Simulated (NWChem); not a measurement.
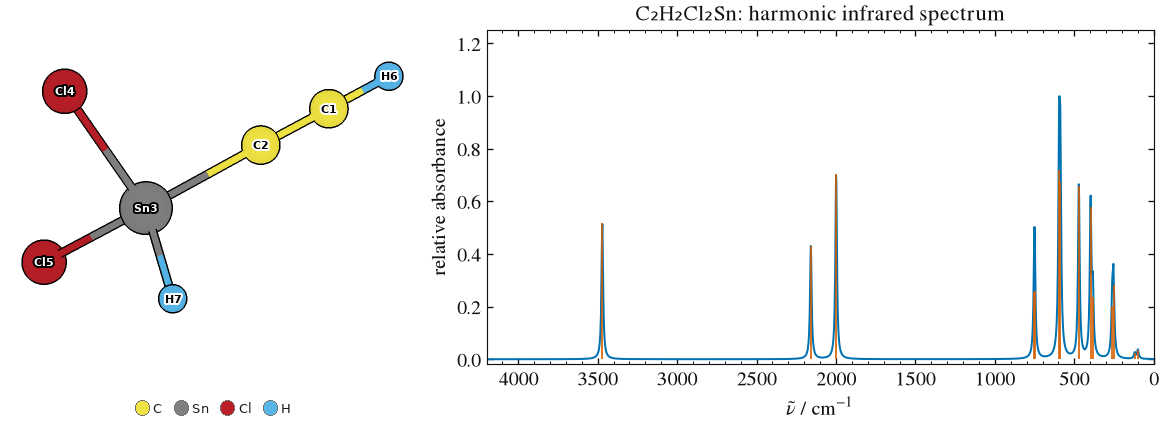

Infrared spectrum of C₂H₂Cl₂Sn, SMILES C#[C][SnH]([Cl])[Cl], singlet. Unscaled harmonic wavenumbers and double-harmonic intensities, PBE0/def2-SVP (dispersion D3(BJ)) with NWChem 7.3.0, at a geometry relaxed at this level, isolated molecule. Lorentzian lines of 12 cm⁻¹ full width. Close modes add up in the curve.

Q: Which is the highest mode?

A: 3471.0 cm⁻¹ (61.7 km/mol).

Q: List the modes.

A:
| cm⁻¹ | km/mol |
| --- | --- |
| 85.2 | 0.1 |
| 99.8 | 4.1 |
| 119.4 | 2.8 |
| 253.1 | 33.8 |
| 261.2 | 24.1 |
| 383.5 | 28.1 |
| 397.5 | 68.8 |
| 471.6 | 78.1 |
| 587.9 | 80.1 |
| 595.7 | 85.6 |
| 749.5 | 31.0 |
| 751.6 | 30.4 |
| 1999.1 | 83.8 |
| 2158.4 | 51.1 |
| 3471.0 | 61.7 |

Known limits of this run: core potentials past krypton; double-zeta basis.

The NWChem run behind this (7 atoms in its input) needed 11 min on one thread of Intel Xeon Platinum 8259CL (Skylake/Cascade Lake). Command: `nwchem a.nw > a.out`. The host was shared, so the time is rough.
